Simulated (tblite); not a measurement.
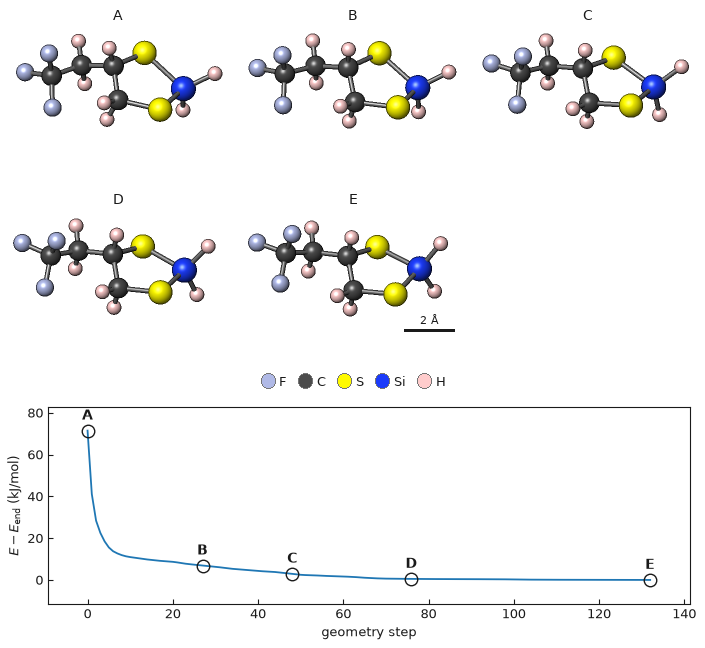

Frames of a relaxation of C$_{4}$H$_{7}$F$_{3}$S$_{2}$Si, marked on the history of the run. The picture is a ball-and-stick view, seen from a free direction.

Computed with GFN2-xTB geometry optimisation, gas phase in tblite. 

### What happens along the run?

Over 132 geometry steps the energy falls by 71.5 kJ/mol. The largest move after the best rigid fit is that of an H atom, 0.82 Å. Largest moves by element: H 0.82 Å, F 0.75 Å, S 0.65 Å, C 0.39 Å, Si 0.25 Å. Among the contacts that change: C–S 1.784 → 1.846 Å, C–F 1.399 → 1.340 Å, C–C 1.464 → 1.516 Å, C–H 1.136 → 1.092 Å. Among the angles between lasting bonds that change: F–C–C 105.7° → 112.8°, S–C–H 113.9° → 106.8°, C–S–Si 103.4° → 96.4°. Groups turn about C–S by about 30°, C–C by about 25°, S–Si by about 25°. The run took 1.2 s on 1 thread of Intel(R) Xeon(R) 6975P-C, on a shared host. From step 0 to 27: an H atom moves most (0.31 Å), energy −64.6 kJ/mol. From step 27 to 48: an H atom moves most (0.39 Å), energy −3.90 kJ/mol. From step 48 to 76: an H atom moves most (0.34 Å), energy −2.48 kJ/mol. From step 76 to 132: F atoms move most (0.29 Å), energy −0.50 kJ/mol.

| step | E − E(0), kJ/mol |
| --- | --- |
| 0 | 0.00 |
| 1 | -30.37 |
| 2 | -43.09 |
| 3 | -48.92 |
| 4 | -52.99 |
| 5 | -55.91 |
| 6 | -57.72 |
| 7 | -58.76 |
| 8 | -59.56 |
| 9 | -60.13 |
| 10 | -60.51 |
| 16 | -62.11 |
| 23 | -63.68 |
| 29 | -64.97 |
| 36 | -66.47 |
| 42 | -67.40 |
| 49 | -68.76 |
| 55 | -69.44 |
| 61 | -69.89 |
| 68 | -70.70 |
| 74 | -70.92 |
| 81 | -71.02 |
| 87 | -71.07 |
| 93 | -71.10 |
| 100 | -71.23 |
| 106 | -71.34 |
| 113 | -71.37 |
| 119 | -71.40 |
| 126 | -71.44 |
| 132 | -71.45 |
